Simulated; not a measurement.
Geometry relaxation of CdSe

CdSe (slab, 4 atoms in the cell), set up with DFT, PBEsol, plane waves, PAW.

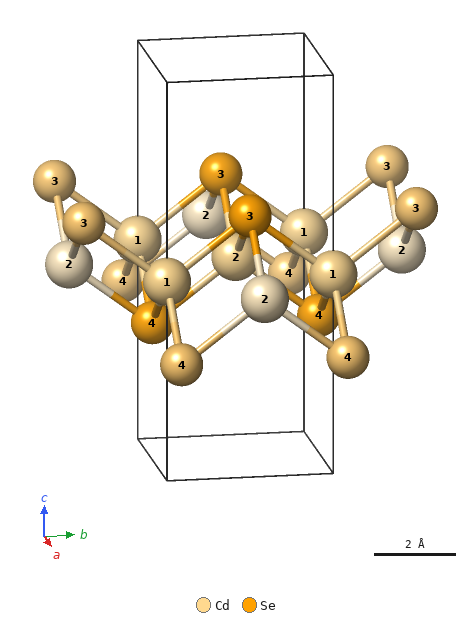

Figure 1. The starting structure (ball-and-stick view of the cell of the calculation, with the vacuum cut short, seen slightly off an axis; neighbours outside the cell are drawn fainter; atoms are numbered from 1 in the order of the input).

## Input
```yaml
crystal:
  lattice:
    - [4.1712, 0.0, 0.0]
    - [0.0, 4.1712, 0.0]
    - [0.0, 0.0, 22.0]
  atoms:
    - { symbol: cd, position: [0.0, 0.0, 0.5] }
    - { symbol: Cd, position: [0.5, 0.5, 0.5] }
    - { symbol: Se, position: [0.0, 0.5, 0.572] }
    - { symbol: Se, position: [0.5, 0.0, 0.428] }
  periodic: [true, true, false]
kpoints:
  mp_grid: { grid: [7, 7, 1] }
scf:
  occupations: { method: fermi_dirac, width: 0.02 }
  max_iter: 60
hamiltonian:
  xc: pbesol
  pseudopotentials: { kind: paw }
output:
  forces: true
  stress: true
relax:
  f_tol: 0.01
  max_steps: 60
  cell: {}
```

Command:
```bash
dft run input.yaml --threads 2 --pin off --max-ram 5120MiB --backend cpu --events-out ev --progress --plain --runs-dir out
```

## What the program printed
```
Error: YAML parse error: error: line 7 column 17: `cd` is not an element symbol (H … Og, case-exact)
 --> <input>:7:17
  |
5 |     - [0.0, 0.0, 22.0]
6 |   atoms:
7 |     - { symbol: cd, position: [0.0, 0.0, 0.5] }
  |                 ^ `cd` is not an element symbol (H … Og, case-exact)
8 |     - { symbol: Cd, position: [0.5, 0.5, 0.5] }
9 |     - { symbol: Se, position: [0.0, 0.5, 0.572] }
  |
```

## Outcome

| quantity | value |
| --- | --- |
| outcome | refused by the program |
| hardware | 2 threads of Arm Neoverse V2, 24 GiB of memory available, shared host |

## What went wrong

This input holds a deliberate fault: an unknown element (`crystal.atoms[0].symbol`). The program refused the input: “YAML parse error: error: line 7 column 17: `cd` is not an element symbol (H … Og, case-exact) --> <input>:7:17 | 5 | - [0.0, 0.0, 22.0] 6 | atoms: 7 | - { symbol: cd, position: [0.0, 0.0, 0.5] } | ^ `cd` is not an element symbol (H … Og, case-exact) 8 | - { symbol: Cd, position: [0.5, 0.5, 0.5] } 9 | - { symbol: Se, …”

Time and hardware: the run behind this (4 atoms in its input) lasted 0.02 s of wall time on 2 threads of Arm Neoverse V2. The machine was shared, and the program was a development build.
